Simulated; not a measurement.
**Single-point calculation of GeHCl2O**

System: GeHCl2O, multiplicity 2.
Method: wB97M-V/def2-SVP, UKS.

The geometry was optimised with r2SCAN/def2-SVP.

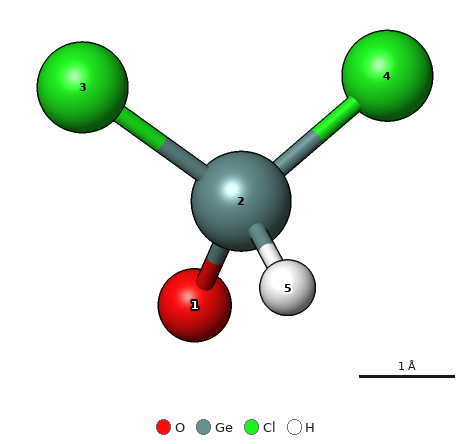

**Figure 1.** The structure as given in the input (ball-and-stick view, seen at a tilt; atoms are numbered from 1 in the order of the input). Sticks mark near contacts. Bond lengths as drawn: Cl–Ge 2.14 Å, Ge–H 1.53 Å and Ge–O 1.78 Å.

**Input file**
```yaml
basis:
  gaussian: {orbitals: def2-SVP}
crystal:
  periodic: [false, false, false]
  atoms:
    - {symbol: O, position_ang: [-0.168210, 1.309774, -0.604690]}
    - {symbol: Ge, position_ang: [-0.060032, -0.171276, 0.380747]}
    - {symbol: Cl, position_ang: [1.965142, -0.867292, 0.422539]}
    - {symbol: Cl, position_ang: [-1.263054, -1.712574, -0.493687]}
    - {symbol: H, position_ang: [-0.558146, 0.225269, 1.769792]}
magnetization: {spin_polarized: true, initial_magnetization: 1}
hamiltonian: {xc: {name: wB97M-V}}
```

Run on 1 thread of Arm Neoverse V2, 24 GiB of memory available, shared host.

Command:
```bash
dft run run.yaml --threads 1 --pin off --max-ram 3480MiB --events-out events.jsonl --progress --plain --runs-dir runs
```

**Output**
```
Functional definition: wB97M-V
  name "wB97M-V"
  parameter omega = 0.3/bohr
  parameter cx = 0.15
  parameter cx01 = 1.007
  parameter cx10 = 0.259
  parameter css00 = 0.443
  parameter css04 = -1.437
  parameter css10 = -4.535
  parameter css20 = -3.390
  parameter css43 = 4.278
  parameter cos00 = 1.000
  parameter cos10 = 1.358
  parameter cos20 = 2.924
  parameter cos21 = -8.812
  parameter cos60 = -1.390
  parameter cos61 = 9.142
  parameter b = 6.0
  parameter c = 0.01
  gx(w, u) = 1 - cx + cx01*u + cx10*w
  gss(w, u) = css00 + css04*u^4 + css10*w + css20*w^2 + css43*w^4*u^3
  gos(w, u) = cos00 + cos10*w + (cos20 + cos21*u)*w^2 + (cos60 + cos61*u)*w^6
  exchange = spin_sum(e_x_unif_sr(omega)*gx(b97_w, b97_u_x)) + cx*exact_x_sr(omega) + exact_x_lr(omega)
  correlation = spin_sum(e_c_pw_mod_same_spin*gss(b97_w, b97_u_same))
      + integral(e_c_pw_mod_opposite_spin*gos(b97_w_opposite, b97_u_opposite)) + vv10(b, c)
809 factors; integrals over basis functions are off by at most 1.4e-3 eV
184 factors; integrals over basis functions are off by at most 9.0e-6 eV
mean field evaluation 1: about -83594.8777 eV, gradient 4.3e1 eV
mean field evaluation 2: about -83548.1534 eV, gradient 1.1e2 eV
mean field evaluation 4: about -83605.0519 eV, gradient 8.1e0 eV
mean field evaluation 8: about -83605.8257 eV, gradient 5.5e-1 eV
mean field evaluation 16: about -83605.8822 eV, gradient 1.2e-2 eV
mean field evaluation 32: about -83605.8822 eV, gradient 6.1e-5 eV
mean field -83605.88221215 eV, -3072.4595011940 hartree, gradient 3.5e-6 eV, S^2 0.753520; 2 other end points of the search recorded, 0 dependent functions left out
reference -83605.88224188 eV, -3072.4595022868 hartree; 38, 37 occupied and 49, 50 virtual orbitals, 809 factors
Total energy: -83605.88224188 eV, -3072.4595022868 hartree
```

**Summary**

```csv
quantity,value
outcome,converged
total energy,−3072.459502 hartree
basis functions,87
⟨S²⟩,0.754
SCF solution under orbital rotations,stable
wall time,62 s
peak memory,0.47 GiB
```
